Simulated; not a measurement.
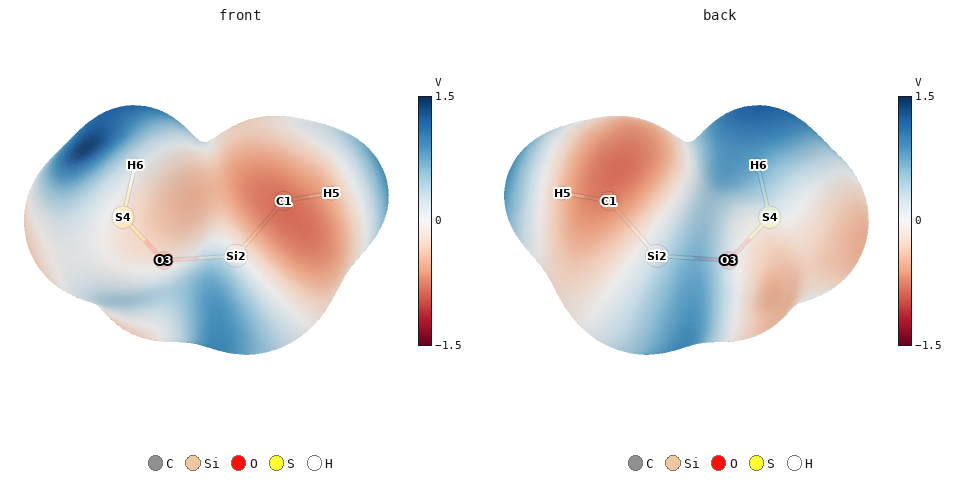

Figure 1: CH2OSSi. The electrostatic potential painted on the density surface at 0.001 e/bohr³, seen from the front and from behind; red is negative and blue positive.

Geometry: PBE0-D4/def2-TZVP.

Method: RKS PBE0-D4/def2-TZVPP.

```yaml
atoms:
  - { symbol: C, position_ang: [0.5972, -0.3791, -1.4115] }
  - { symbol: Si, position_ang: [-0.5790, -1.1705, -0.5511] }
  - { symbol: O, position_ang: [-1.1917, -0.9488, 0.9520] }
  - { symbol: S, position_ang: [-0.3868, -0.1927, 2.2106] }
  - { symbol: H, position_ang: [1.0756, -0.4426, -2.3802] }
  - { symbol: H, position_ang: [-0.2583, 1.0197, 1.6353] }
```

Which sites attract a positive test charge, and which a negative one?

A positive charge is drawn to the negative regions and a negative charge to the positive ones. The most negative region (about −0.8 V, or −18 kcal/mol for a unit charge) lies over C1 and Si2, the most positive (about +1.4 V, or +32 kcal/mol for a unit charge) over S4.

Timing: a run of the PBE0-D4/def2-TZVPP calculation behind this (6 atoms in its input) took 4.4 s on 2 threads of Intel Xeon Platinum 8259CL. The command was `dft run in.yaml --threads 2 --pin off --events-out ev --progress --plain --max-ram 4352MiB`. The host was shared, and the program was a development build.
